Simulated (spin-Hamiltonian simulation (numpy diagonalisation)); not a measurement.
# Cr³⁺: what one parameter does to the EPR spectrum

Both are simulated powder spectra of Cr³⁺ at 9.5 GHz, from spin Hamiltonians that differ in one respect. D went from 600 to 300 MHz.

For spectrum 1: spin S = 3/2; g = 1.9723; D = 600 MHz; A(⁵³Cr) = 44.4 MHz for the 9.5 % of Cr atoms that are ⁵³Cr.

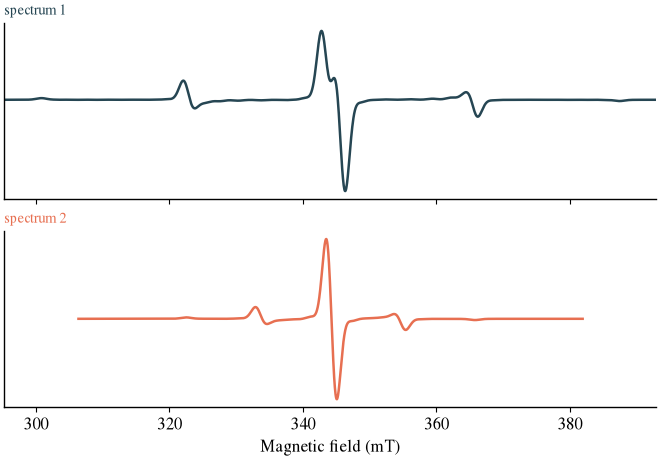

The centres of the transitions for a given field direction move, since these two constants set the level spacings at zero field.
